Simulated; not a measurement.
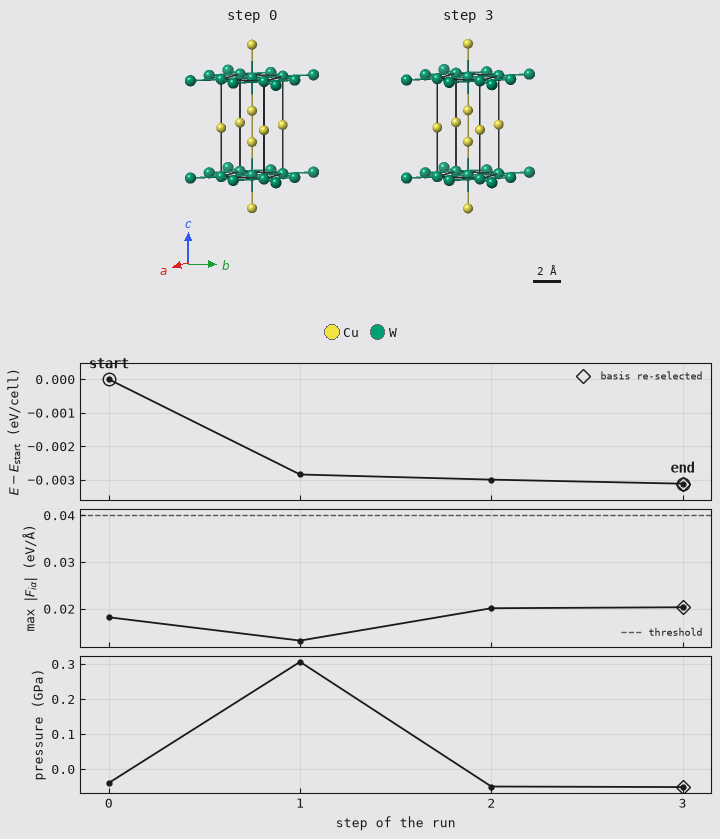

First and last geometry of a relaxation of solid Cu3W2 (a generated structure, set up in P4/mmm) (coarse preliminary run), with the history of the run. Style: ball-and-stick. Shown: the cell of the calculation, slightly off an axis.

The calculation used DFT PBE, scalar-relativistic, plane waves, PAW.

The input:
```yaml
crystal:
  lattice:
    - [3.4803955688, 0.0, 0.0]
    - [0.0, 3.4803955688, 0.0]
    - [0.0, 0.0, 7.3135920563]
  atoms:
    - { symbol: Cu, position: [0.0, 0.0, 0.5] }
    - { symbol: Cu, position: [0.5, 0.5, 0.6603887088] }
    - { symbol: Cu, position: [0.5, 0.5, 0.3396112912] }
    - { symbol: W, position: [0.0, 0.0, 0.0] }
    - { symbol: W, position: [0.5, 0.5, 0.0] }
basis:
  ecutwfc: 420
kpoints:
  mp_grid: { grid: [6, 6, 4] }
hamiltonian:
  xc: pbe
scf:
  occupations: { method: gaussian, width: 0.1 }
  lower_state_search: "off"
output:
  forces: true
  stress: true
  eigenvalues: true
relax:
  adjacent_minimum: "off"
  f_tol: 0.04
  max_steps: 70
  cell: { stress_tol: 0.4 }
```

Run as
```bash
dft run input.yaml --threads 1 --pin off --max-ram 2560MiB --backend cpu --events-out ev --progress --plain --runs-dir out
```

> Did the run converge, and what did it change?

It converged. No atom moves by more than 0.005 Å relative to the cell. The drawn cell changes as follows: a = b 3.480 → 3.473 Å (−0.2 %), c 7.314 → 7.363 Å (+0.7 %); the volume changes by +0.2 %. Among the contacts that change: Cu2–W5 2.484 → 2.503 Å, Cu2–Cu3 2.346 → 2.357 Å, W4–W5 2.461 → 2.456 Å. The space group stays P4/mmm (No. 123). Over 2 accepted moves (3 points after the start) the energy falls by 3.1 meV per cell of the calculation. Largest force component: 0.018 eV/Å at the start, 0.02 eV/Å at the end. The pressure goes from −0.04 to −0.05 GPa. At 1 point the geometry stayed and the basis and grid were re-selected for the new cell (energy shift of 0.1 meV per cell of the calculation at most each time).

```tsv
step	E − E(0), meV/atom	largest force component, eV/Å	pressure, GPa	volume, Å³/atom	note
0	0.00	0.0182	-0.04	17.718	
1	-0.57	0.0132	0.31	17.703	
2	-0.60	0.0201	-0.05	17.762	
3	-0.62	0.0203	-0.05	17.762	same geometry, new basis
```

Timing: the PBE cell relaxation behind this (5 atoms in its input) took 59 s of wall time on one thread of Intel Xeon at 2.5 GHz (Skylake/Cascade Lake), with a peak memory of 0.45 GiB. The host was shared, and the program was a development build.
